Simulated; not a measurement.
# Bridging oxygens in 45B₂O₃–31SiO₂–12K₂O–12CaO (mol %) glass

A 45B₂O₃–31SiO₂–12K₂O–12CaO (mol %) glass at 2.33 g/cm³. 193 atoms were held at 3000 K as a melt, then quenched to 300 K at 500 K/ps, with Guillot and Sator's pair potential (2007) with the boron terms of Wang and co-workers (2018); the structure is a snapshot at 300 K.

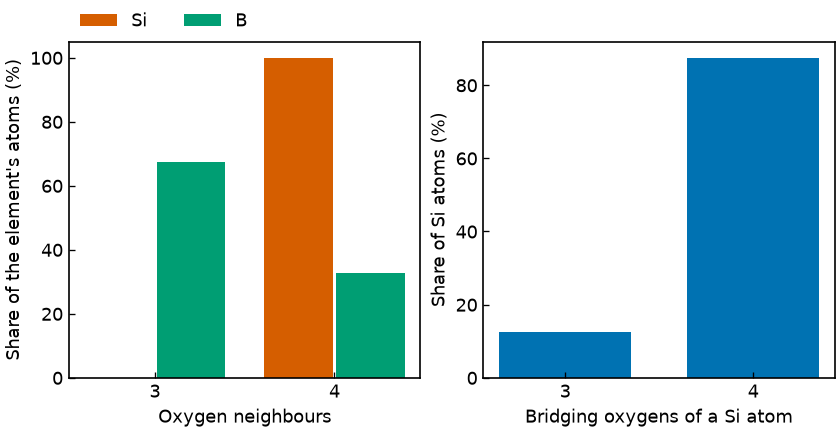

All 16 Si atoms have four oxygen neighbours. Of the 46 B atoms 31 have three oxygen neighbours and 15 have four. Bonds to K and Ca aren't counted here. An oxygen bridges where it is bound to two or more Si or B atoms: 103 of the 113 oxygens do, 10 hang on one such atom. On average a Si atom has 3.88 bridging oxygens. Neighbouring units (each a Si or B atom with its oxygens) share one corner each, never an edge.

Unless a measurement is named, the values are calculated.

Measured cost: 22 s on 4 threads of Intel Xeon 6975P-C (Granite Rapids), shared host (SCF, PBE, K12Ca6Si16B46O113, 193 atoms, k-mesh 1×1×1, cutoff 420 eV).
